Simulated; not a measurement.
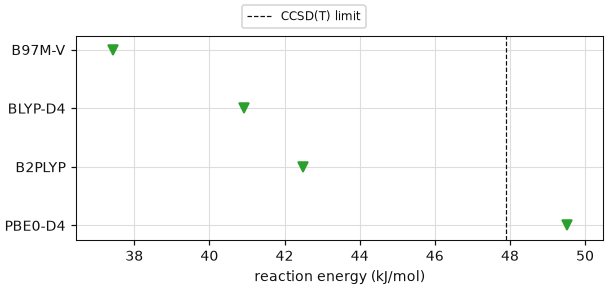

Electronic reaction energy of C₂H₇AlO (C[CH2][AlH][OH]) + TiHOF₃ ([OH][Ti]([F])([F])[F]) → C₂H₅F₃OTi (CC[O][Ti]([F])([F])[F]) + AlH₃O ([OH][AlH2]) (SMILES in brackets) at several levels (functionals in def2-TZVPP unless a basis is named), isolated molecules at PBE0-D4 triple-zeta geometries, minima by their frequencies, no zero-point or thermal terms. The line is frozen-core CCSD(T) at the basis limit (MP2 extrapolated from triple and quadruple zeta, plus CCSD(T) less MP2 in a smaller set). B2PLYP holds a correlation term that converges slowly with the basis, so part of the distance to the limit is basis error. No dispersion term is added to B2PLYP. The limit lies 4.4 kJ/mol from CCSD(T)/def2-TZVPP, so the line itself is uncertain by a part of that.

### Which level comes closest to the line (CCSD(T) limit), and which misses most?

Closest PBE0-D4 (49.5 kJ/mol), against 47.9 kJ/mol; farthest B97M-V (37.4 kJ/mol).

### Give the values.

| level | kJ/mol | less CCSD(T) limit |
| --- | --- | --- |
| B97M-V | 37.4 | −10.5 |
| BLYP-D4 | 40.9 | −7.0 |
| B2PLYP | 42.5 | −5.4 |
| PBE0-D4 | 49.5 | 1.6 |
| CCSD(T) limit | 47.9 | 0.0 |

Note: no scalar relativity up to krypton; outer-core shells are correlated without core-valence functions, which makes the correlated values less sure; one conformer of each flexible molecule.
